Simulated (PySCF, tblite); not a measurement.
# C₅H₈: protonation, NMR shifts, electronic excitations

Wanted: protonation, NMR shifts, electronic excitations for C₅H₈ (`C=CC1CC1`).

Computed with tblite 0.8.0 and PySCF 2.14.0 and routines of our own; the level stands in each step. Atoms count from 0.

## Step 1: The system as given

13 atoms, charge 0, multiplicity 1; geometry from: start built from the parent or by distance geometry.

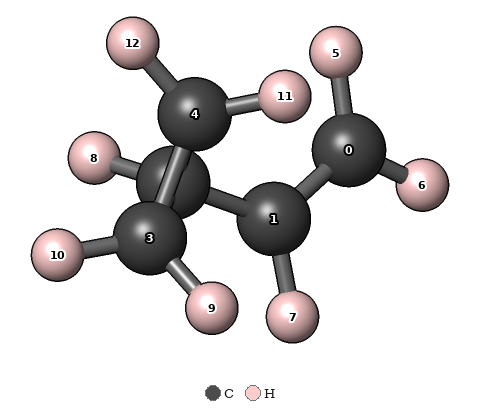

The starting geometry (carbon dark grey, hydrogen pink).

## Step 2: Geometry optimisation with GFN2-xTB

Job settings and geometry (Å):

```
{"job": {"kind": "relax", "xc": "GFN2-xTB", "basis": "xTB"}, "charge": 0, "multiplicity": 1}
C      1.919300     0.935300    -0.183600
C      1.147200    -0.131300     0.060700
C     -0.154100    -0.420200    -0.462500
C     -1.228700    -0.971600     0.423300
C     -1.337800     0.432100    -0.011500
H      1.534000     1.722100    -0.848500
H      2.885300     1.069100     0.255800
H      1.584400    -0.886200     0.754400
H     -0.161700    -0.764300    -1.496900
H     -0.997300    -1.159600     1.493000
H     -1.921100    -1.715800     0.018100
H     -1.173100     1.215000     0.704500
H     -2.105200     0.676300    -0.742100
```

Command:

```console
$ OMP_NUM_THREADS=1 python redox_run.py task.json out
```

The driver reads the jobs from task.json and runs them one after another.

The program printed:

```text
step      E/eV     max force
  0    -400.39437    3.068
  1    -400.50247    1.280
  2    -400.51572    0.678
  3    -400.52150    0.196
  4    -400.52377    0.171
  5    -400.52683    0.174
  6    -400.52751    0.081
  7    -400.52809    0.065
  8    -400.52850    0.071
  9    -400.52883    0.063
 10    -400.52909    0.050
 11    -400.52934    0.049
 12    -400.52957    0.065
 13    -400.52975    0.047
 14    -400.52987    0.031
 15    -400.52996    0.022
 16    -400.53002    0.028
 17    -400.53007    0.018
 18    -400.53010    0.017
 19    -400.53013    0.014
 20    -400.53017    0.020
 21    -400.53020    0.017
 22    -400.53023    0.018
 23    -400.53026    0.020
 24    -400.53029    0.028
 25    -400.53034    0.029
 26    -400.53039    0.024
 27    -400.53044    0.014
 28    -400.53048    0.019
 29    -400.53051    0.024
 30    -400.53053    0.016
 31    -400.53055    0.012
 32    -400.53057    0.010
 33    -400.53042    0.491
 34    -400.53648    0.273
 35    -400.53943    0.233
 36    -400.54032    0.105
 37    -400.54061    0.056
 38    -400.54079    0.036
 39    -400.54088    0.041
 40    -400.54102    0.030
 41    -400.54113    0.034
 42    -400.54130    0.043
 43    -400.54160    0.066
 44    -400.54221    0.109
 45    -400.54334    0.137
 46    -400.54525    0.128
 47    -400.54827    0.197
 48    -400.55250    0.288
 49    -400.56046    0.423
 50    -400.57374    0.454
 51    -400.56191    1.172
 52    -400.58830    0.297
 53    -400.59469    0.218
 54    -400.60263    0.336
 55    -400.60888    0.316
 56    -400.62179    0.262
 57    -400.62900    0.186
 58    -400.63328    0.279
 59    -400.63592    0.232
 60    -400.64045    0.168
 61    -400.64611    0.167
 62    -400.65031    0.199
 63    -400.65297    0.155
 64    -400.65486    0.131
 65    -400.65653    0.139
 66    -400.65831    0.120
 67    -400.65957    0.073
 68    -400.66060    0.071
 69    -400.66130    0.059
 70    -400.66189    0.051
 71    -400.66232    0.041
 72    -400.66264    0.041
 73    -400.66287    0.038
 74    -400.66305    0.038
 75    -400.66320    0.030
 76    -400.66331    0.025
 77    -400.66339    0.021
 78    -400.66344    0.016
 79    -400.66346    0.013
 80    -400.66348    0.012
 81    -400.66351    0.013
 82    -400.66354    0.016
 83    -400.66358    0.015
 84    -400.66361    0.014
 85    -400.66363    0.013
 86    -400.66365    0.011
 87    -400.66366    0.011
 88    -400.66368    0.011
 89    -400.66369    0.006
```

Along the way: (not every step is listed)

```csv
step,energy from step 0 (eV),largest force (eV/Å)
0,0.0000,3.0684
1,-0.1081,1.2805
2,-0.1214,0.6776
3,-0.1271,0.1957
4,-0.1294,0.1714
5,-0.1325,0.1743
6,-0.1331,0.0809
7,-0.1337,0.0645
8,-0.1341,0.0714
15,-0.1356,0.0220
22,-0.1359,0.0184
29,-0.1361,0.0236
36,-0.1460,0.1052
43,-0.1472,0.0656
50,-0.1794,0.4536
57,-0.2346,0.1857
64,-0.2605,0.1314
71,-0.2680,0.0414
78,-0.2691,0.0156
84,-0.2692,0.0141
85,-0.2693,0.0130
86,-0.2693,0.0108
87,-0.2693,0.0112
88,-0.2693,0.0107
89,-0.2693,0.0065
```

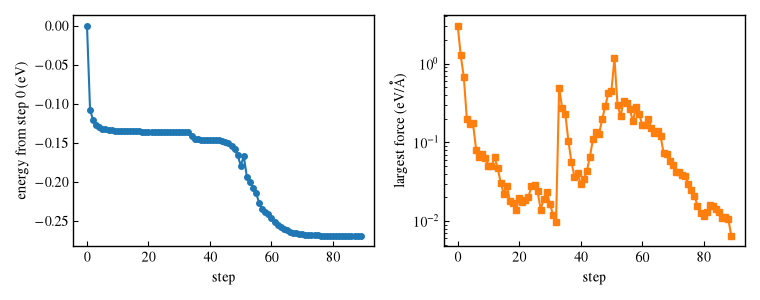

Energy and largest force along the relaxation.

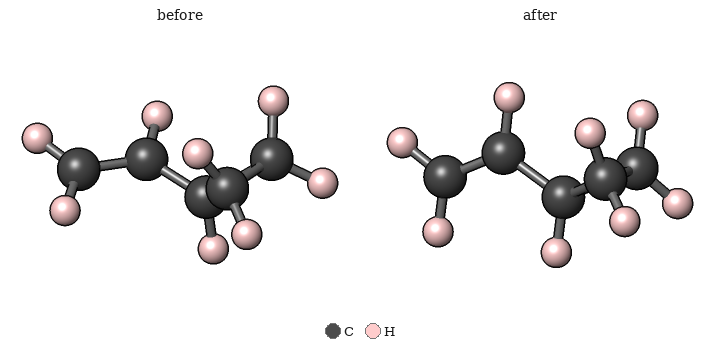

Before and after, at one scale.

Close pairs (by a distance rule), those that changed most:

```csv
bond,before (Å),after (Å),change (Å)
C1–C2,1.432,1.469,+0.037
C1–H7,1.115,1.083,-0.032
C3–H9,1.110,1.080,-0.031
C0–H5,1.100,1.078,-0.022
C2–C4,1.527,1.507,-0.019
C3–C4,1.474,1.492,+0.019
C0–C1,1.339,1.323,-0.017
C3–H10,1.094,1.079,-0.015
```

The final coordinates are the input of the step that follows.

## Step 3: Harmonic vibrations with GFN2-xTB

Job settings and geometry (Å):

```
{"job": {"kind": "ir", "xc": "GFN2-xTB", "basis": "xTB"}, "charge": 0, "multiplicity": 1}
C      2.139609     0.615703    -0.380009
C      1.025644     0.298064     0.258469
C     -0.232097    -0.071340    -0.404322
C     -1.128645    -1.104149     0.229706
C     -1.543923     0.329065     0.220659
H      2.192225     0.622197    -1.456394
H      3.042240     0.879519     0.143376
H      0.999048     0.299073     1.340808
H     -0.183063    -0.064725    -1.486463
H     -0.811679    -1.538414     1.165922
H     -1.642574    -1.796892    -0.419141
H     -1.512295     0.876477     1.150644
H     -2.345770     0.632373    -0.434842
```

The program printed:

```text
mode    cm-1     km/mol
  1      98.2      0.02
  2     274.4      0.48
  3     308.3      0.41
  4     446.9      0.24
  5     659.5      0.54
  6     794.5      0.12
  7     849.3      0.64
  8     864.9      5.60
  9     884.7      8.15
 10     954.7      5.45
 11     982.3      4.10
 12    1016.0     13.11
 13    1021.2     16.98
 14    1065.4      1.97
 15    1068.9      5.75
 16    1102.7      0.92
 17    1156.1      0.15
 18    1205.4      5.77
 19    1246.5      1.29
 20    1276.7      1.53
 21    1363.4      0.25
 22    1427.5      3.86
 23    1438.6      0.02
 24    1486.8      0.41
 25    1706.1     25.70
 26    3045.3      2.67
 27    3055.0     51.31
 28    3088.5     18.97
 29    3089.7     24.16
 30    3091.0     14.68
 31    3101.1     23.89
 32    3110.2     71.78
 33    3129.0     64.07
ZPE 295.531  H(298)-E 312.237  G(298)-E 221.643 kJ/mol  S 303.86 J/(mol K)
```

Which atoms move in the most intense modes:

```csv
cm⁻¹,km/mol,atoms
1021,17.0,"C2 23 %, C3 15 %, C4 15 %, H11 13 %"
1706,25.7,"C1 51 %, C0 40 %"
3055,51.3,"H7 68 %, H8 21 %"
3088,19.0,"H10 41 %, H9 31 %, H11 16 %"
3090,24.2,"H11 56 %, H9 35 %"
3101,23.9,"H5 71 %, H6 24 %"
3110,71.8,"H12 25 %, H10 21 %, H11 20 %, H9 20 %"
3129,64.1,"H6 67 %, H5 21 %"
```

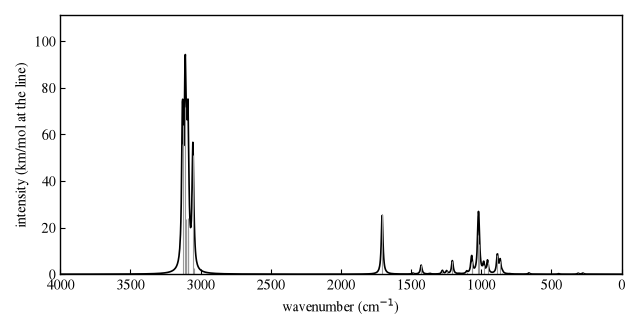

The infrared spectrum from these modes, unscaled. Lines are broadened to a width of 14 cm⁻¹ (Lorentzian).

## Step 4: Geometry optimisation at PBE0-D3(BJ)/def2-SVP

Settings changed since step 3:

```diff
@@ -1,2 +1,2 @@
-{"job": {"kind": "ir", "xc": "GFN2-xTB", "basis": "xTB"}, "charge": 0, "multiplicity": 1}
+{"job": {"xc": "PBE0", "basis": "def2-SVP", "d3": "d3bj", "grid": 1, "kind": "geom"}, "charge": 0, "multiplicity": 1}
 C      2.139609     0.615703    -0.380009
```

The program printed:

```text
step   0  E = -194.91948217  max force = 0.012245
step   1  E = -194.92093154  max force = 0.002460
step   2  E = -194.92094371  max force = 0.000160
optimisation converged
```

Wall time 11 s (1 thread of Arm Neoverse V2, shared host); peak memory 0.45 GiB.

Step by step:

```csv
step,energy from step 0 (eV),largest force component (eV/Å)
0,0.0000,0.6297
1,-0.0394,0.1265
2,-0.0398,0.0082
```

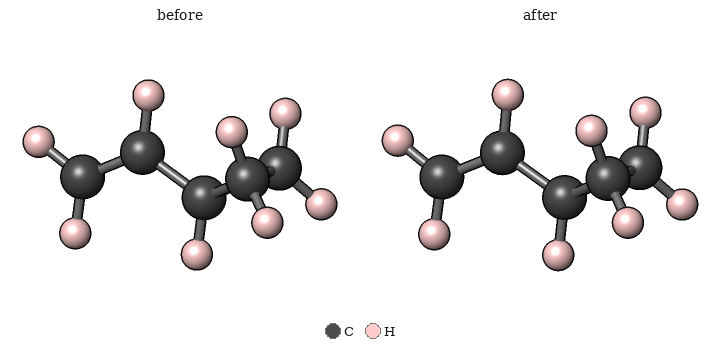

The geometry before (left) and after (right).

Close pairs (by a distance rule), those that changed most:

```csv
bond,before (Å),after (Å),change (Å)
C0–H5,1.078,1.095,+0.017
C0–H6,1.076,1.093,+0.016
C1–H7,1.083,1.098,+0.016
C4–H11,1.080,1.094,+0.014
C3–H9,1.080,1.094,+0.014
C4–H12,1.079,1.093,+0.014
C3–H10,1.079,1.093,+0.014
C0–C1,1.323,1.335,+0.013
```

The final coordinates are the input of the step that follows.

```csv
at the end point,value
point group (found at 0.08 Å tolerance),Cs
"rotational constants (GHz, main isotopes)","15.214, 3.051, 2.937"
dipole moment (D),0.55
```

## Step 5: Harmonic vibrations (C₅H₈): PBE0-D3(BJ)/def2-SVP

Job settings and geometry (Å):

```
{"job": {"xc": "PBE0", "basis": "def2-SVP", "d3": "d3bj", "grid": 2, "kind": "hessian"}, "charge": 0, "multiplicity": 1}
C      2.157854     0.615764    -0.390296
C      1.028126     0.297408     0.246308
C     -0.241857    -0.071329    -0.403414
C     -1.138162    -1.104544     0.235401
C     -1.552826     0.328497     0.229348
H      2.213340     0.623691    -1.483472
H      3.065609     0.879720     0.157547
H      1.014892     0.301365     1.344566
H     -0.213280    -0.067947    -1.497764
H     -0.805540    -1.543628     1.180342
H     -1.655810    -1.804436    -0.425650
H     -1.508662     0.884852     1.170020
H     -2.362793     0.638176    -0.436100
```

The program printed:

```text
coarse grid: 10392 points
cycle   1  E = -194.8619317111  dE =  5.117e-01  |g| = 3.096e-01  |ddm| = 3.618e+00
cycle   2  E = -194.8653714673  dE = -3.440e-03  |g| = 3.037e-01  |ddm| = 7.089e-01
cycle   3  E = -194.8909662578  dE = -2.559e-02  |g| = 1.977e-02  |ddm| = 3.475e-01
cycle   4  E = -194.8910194080  dE = -5.315e-05  |g| = 1.264e-02  |ddm| = 3.478e-02
cycle   5  E = -194.8910562863  dE = -3.688e-05  |g| = 3.351e-03  |ddm| = 1.582e-02
cycle   6  E = -194.8910588575  dE = -2.571e-06  |g| = 1.368e-03  |ddm| = 4.223e-03
final grid: 99016 points
cycle   7  E = -194.9209680009  dE = -2.214e-05  |g| = 6.638e-03  |ddm| = 2.755e-02
cycle   8  E = -194.9209662947  dE =  1.706e-06  |g| = 7.239e-03  |ddm| = 1.410e-02
cycle   9  E = -194.9209801870  dE = -1.389e-05  |g| = 5.792e-04  |ddm| = 7.216e-03
cycle  10  E = -194.9209802656  dE = -7.862e-08  |g| = 1.828e-04  |ddm| = 6.706e-04
cycle  11  E = -194.9209802733  dE = -7.670e-09  |g| = 6.965e-05  |ddm| = 2.725e-04
cycle  12  E = -194.9209802745  dE = -1.249e-09  |g| = 9.591e-06  |ddm| = 7.694e-05
cycle  13  E = -194.9209802746  dE = -2.319e-11  |g| = 1.915e-06  |ddm| = 1.381e-05
converged SCF energy = -194.9209802746

mode    cm-1
  1     121.2
  2     271.3
  3     314.3
  4     449.7
  5     682.9
  6     770.5
  7     833.4
  8     836.1
  9     921.9
 10     945.1
 11     987.9
 12     997.3
 13    1023.8
 14    1062.3
 15    1068.9
 16    1122.2
 17    1183.0
 18    1231.5
 19    1236.8
 20    1299.9
 21    1353.6
 22    1434.1
 23    1445.8
 24    1501.9
 25    1741.9
 26    3148.0
 27    3148.1
 28    3153.3
 29    3163.8
 30    3177.2
 31    3243.0
 32    3253.2
 33    3264.0
ZPE 301.385  H(298)-E 317.957  G(298)-E 227.631 kJ/mol  S 302.95 J/(mol K)
```

Run time: 3.3 min. Hardware: 1 thread of Arm Neoverse V2, shared host; peak memory 1.6 GiB.

Zero-point energy 301.38 kJ/mol (xTB gave 295.53).

## Step 6: Single point (C5H8): wB97X-D3(BJ)/def2-TZVP

Geometry: PBE0-D3(BJ)/def2-SVP.

Settings changed since step 5:

```diff
@@ -1,2 +1,2 @@
-{"job": {"xc": "PBE0", "basis": "def2-SVP", "d3": "d3bj", "grid": 2, "kind": "hessian"}, "charge": 0, "multiplicity": 1}
+{"job": {"kind": "sp", "xc": "wB97X", "basis": "def2-TZVP", "d3": "d3bj", "grid": 2}, "charge": 0, "multiplicity": 1}
 C      2.157854     0.615764    -0.390296
```

The program printed:

```text
coarse grid: 10392 points
cycle   1  E = -195.4683367396  dE =  8.262e-01  |g| = 2.274e-01  |ddm| = 2.509e+00
cycle   2  E = -195.4832398043  dE = -1.490e-02  |g| = 9.871e-02  |ddm| = 3.206e-01
cycle   3  E = -195.4854596991  dE = -2.220e-03  |g| = 3.822e-02  |ddm| = 1.050e-01
cycle   4  E = -195.4858355084  dE = -3.758e-04  |g| = 1.178e-02  |ddm| = 4.459e-02
cycle   5  E = -195.4858698130  dE = -3.430e-05  |g| = 2.533e-03  |ddm| = 1.044e-02
cycle   6  E = -195.4858723881  dE = -2.575e-06  |g| = 4.989e-04  |ddm| = 5.083e-03
final grid: 99016 points
cycle   7  E = -195.4697607599  dE = -4.131e-05  |g| = 2.587e-03  |ddm| = 4.006e-02
cycle   8  E = -195.4697619560  dE = -1.196e-06  |g| = 1.675e-03  |ddm| = 5.031e-03
cycle   9  E = -195.4697625991  dE = -6.431e-07  |g| = 2.663e-04  |ddm| = 1.331e-03
cycle  10  E = -195.4697626183  dE = -1.919e-08  |g| = 1.675e-04  |ddm| = 5.368e-04
cycle  11  E = -195.4697626251  dE = -6.739e-09  |g| = 1.994e-05  |ddm| = 1.515e-04
converged SCF energy = -195.4697626251
```

It took 9.3 s on 1 thread of Arm Neoverse V2, shared host; peak memory 0.66 GiB.

## Step 7: Geometry optimisation with GFN2-xTB

This step treats C₅H₉+, `C[CH+]C1CC1`.

Job settings and geometry (Å):

```
{"job": {"kind": "relax", "xc": "GFN2-xTB", "basis": "xTB"}, "charge": 1, "multiplicity": 1}
C      2.174100     0.609600    -0.395600
C      1.017400     0.306100     0.223300
C     -0.224400    -0.078900    -0.400200
C     -1.140700    -1.089900     0.214800
C     -1.556100     0.324700     0.240700
H      2.202300     0.622000    -1.492300
H      3.066000     0.885500     0.146500
H      1.026300     0.310400     1.349600
H     -0.204300    -0.074800    -1.499000
H     -0.814900    -1.546300     1.185600
H     -1.662700    -1.808400    -0.432500
H     -1.517100     0.878100     1.169900
H     -2.374000     0.640500    -0.419500
H      2.361100    -0.426900    -0.352800
```

The program printed:

```text
step      E/eV     max force
  0    -401.46295    4.980
  1    -401.82690    2.629
  2    -402.00347    1.712
  3    -402.24248    1.118
  4    -402.29607    0.900
  5    -402.37529    0.597
  6    -402.39342    0.560
  7    -402.41963    0.465
  8    -402.43731    0.373
  9    -402.45594    0.335
 10    -402.46663    0.311
 11    -402.47288    0.218
 12    -402.47601    0.154
 13    -402.47751    0.126
 14    -402.47845    0.091
 15    -402.47932    0.102
 16    -402.48040    0.098
 17    -402.48191    0.127
 18    -402.48394    0.134
 19    -402.48636    0.163
 20    -402.48883    0.156
 21    -402.49104    0.117
 22    -402.49286    0.110
 23    -402.49447    0.105
 24    -402.49624    0.132
 25    -402.49809    0.123
 26    -402.49954    0.086
 27    -402.50039    0.066
 28    -402.50099    0.058
 29    -402.50162    0.072
 30    -402.50239    0.085
 31    -402.50325    0.085
 32    -402.50414    0.085
 33    -402.50503    0.095
 34    -402.50606    0.103
 35    -402.50726    0.101
 36    -402.50861    0.091
 37    -402.50982    0.080
 38    -402.51086    0.092
 39    -402.51170    0.095
 40    -402.51261    0.078
 41    -402.51368    0.075
 42    -402.51465    0.083
 43    -402.51548    0.067
 44    -402.51614    0.060
 45    -402.51660    0.063
 46    -402.51701    0.059
 47    -402.51750    0.056
 48    -402.51801    0.064
 49    -402.51833    0.042
 50    -402.51858    0.041
 51    -402.51871    0.034
 52    -402.51885    0.025
 53    -402.51894    0.024
 54    -402.51904    0.026
 55    -402.51914    0.028
 56    -402.51931    0.034
 57    -402.51953    0.045
 58    -402.51980    0.046
 59    -402.52010    0.050
 60    -402.52045    0.052
 61    -402.52087    0.070
 62    -402.52126    0.066
 63    -402.52149    0.039
 64    -402.52163    0.032
 65    -402.52174    0.027
 66    -402.52186    0.026
 67    -402.52196    0.021
 68    -402.52202    0.016
 69    -402.52205    0.016
 70    -402.52208    0.022
 71    -402.52212    0.018
 72    -402.52217    0.014
 73    -402.52220    0.013
 74    -402.52222    0.014
 75    -402.52225    0.016
 76    -402.52228    0.017
 77    -402.52232    0.018
 78    -402.52235    0.016
 79    -402.52237    0.011
 80    -402.52239    0.009
```

Relaxation path: (not every step is listed)

```csv
step,energy from step 0 (eV),largest force (eV/Å)
0,0.0000,4.9803
1,-0.3640,2.6291
2,-0.5405,1.7120
3,-0.7795,1.1182
4,-0.8331,0.8997
5,-0.9123,0.5966
6,-0.9305,0.5604
7,-0.9567,0.4646
8,-0.9744,0.3730
14,-1.0155,0.0913
20,-1.0259,0.1560
26,-1.0366,0.0859
32,-1.0412,0.0853
38,-1.0479,0.0921
44,-1.0532,0.0599
50,-1.0556,0.0415
56,-1.0564,0.0340
62,-1.0583,0.0663
68,-1.0591,0.0164
74,-1.0593,0.0142
75,-1.0593,0.0162
76,-1.0593,0.0170
77,-1.0594,0.0184
78,-1.0594,0.0157
79,-1.0594,0.0114
80,-1.0594,0.0094
```

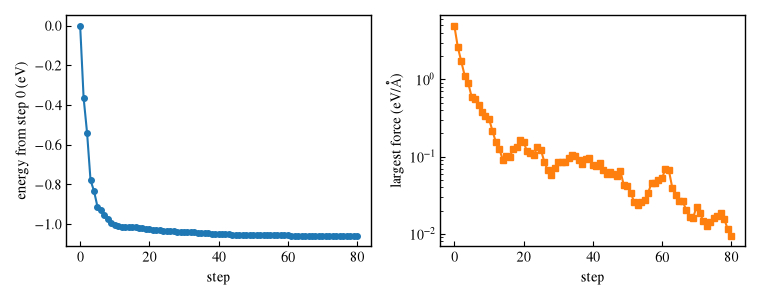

Energy and largest force along the relaxation.

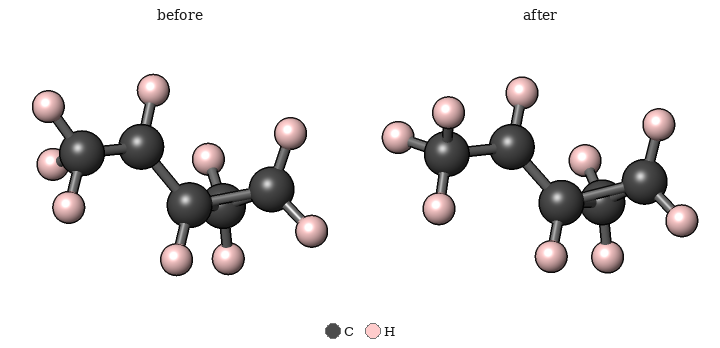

Before and after, at one scale.

Distances of close pairs at the start and the end, largest changes first:

```csv
bond,before (Å),after (Å),change (Å)
C0–C1,1.347,1.443,+0.097
C2–C3,1.497,1.573,+0.076
C1–C2,1.442,1.383,-0.059
C0–H13,1.054,1.096,+0.042
C2–C4,1.532,1.573,+0.041
C3–H9,1.121,1.080,-0.041
C1–H7,1.126,1.087,-0.039
C3–C4,1.475,1.444,-0.031
```

The end geometry stands in the next job.

## Step 8: Infrared spectrum with GFN2-xTB

Job settings and geometry (Å):

```
{"job": {"kind": "ir", "xc": "GFN2-xTB", "basis": "xTB"}, "charge": 1, "multiplicity": 1}
C      2.234142     0.400081    -0.438792
C      0.980601     0.118890     0.218739
C     -0.225592    -0.095939    -0.422437
C     -1.263816    -1.067750     0.248960
C     -1.546383     0.346750     0.307958
H      2.166104     0.435196    -1.522699
H      2.645068     1.340036    -0.051763
H      0.999120     0.076208     1.304777
H     -0.244192    -0.054628    -1.504502
H     -0.926668    -1.586792     1.134480
H     -1.765892    -1.693881    -0.474782
H     -1.419706     0.882628     1.237348
H     -2.262685     0.788944    -0.369767
H      2.983108    -0.338057    -0.128938
```

The program printed:

```text
mode    cm-1     km/mol
  1     132.5     12.03
  2     150.8      7.45
  3     267.3      0.33
  4     290.6      1.08
  5     439.5      4.80
  6     700.5      9.00
  7     768.7      8.89
  8     771.4      5.57
  9     846.6     54.30
 10     913.7      0.08
 11     935.0    173.36
 12     943.5     31.30
 13     984.0     35.21
 14    1051.0      4.24
 15    1062.8     16.11
 16    1067.1      5.62
 17    1133.3      0.34
 18    1177.6     22.61
 19    1233.1     10.67
 20    1259.7     20.25
 21    1268.9    119.07
 22    1297.1    250.60
 23    1359.8     30.99
 24    1393.6     12.58
 25    1408.4     51.30
 26    1463.7      9.54
 27    1520.7    262.91
 28    2917.1     28.79
 29    2961.8     64.38
 30    3017.6      2.38
 31    3062.8      3.26
 32    3068.1      0.82
 33    3080.6     24.54
 34    3082.8      2.25
 35    3097.7      0.69
 36    3114.4      3.42
ZPE 318.466  H(298)-E 336.873  G(298)-E 242.867 kJ/mol  S 315.30 J/(mol K)
```

The strongest bands and the atoms that carry them (share of the mass-weighted mode):

```csv
cm⁻¹,km/mol,atoms
847,54.3,"C2 19 %, H11 10 %, H9 10 %"
935,173.4,"C2 15 %, H10 15 %, H12 14 %, H9 11 %"
984,35.2,"C2 20 %, C0 14 %, H6 13 %, H13 13 %"
1269,119.1,"C4 17 %, C3 17 %"
1297,250.6,"H6 37 %, H13 37 %"
1408,51.3,"H5 30 %, H6 17 %, H13 17 %, C0 11 %"
1521,262.9,"C1 42 %, C2 25 %"
2962,64.4,"H13 49 %, H6 46 %"
```

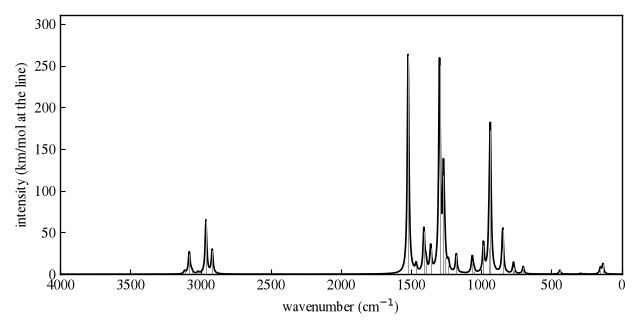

The infrared spectrum from these modes, unscaled. Lines are broadened to a width of 14 cm⁻¹ (Lorentzian).

(Continued in part 2 of 3.)
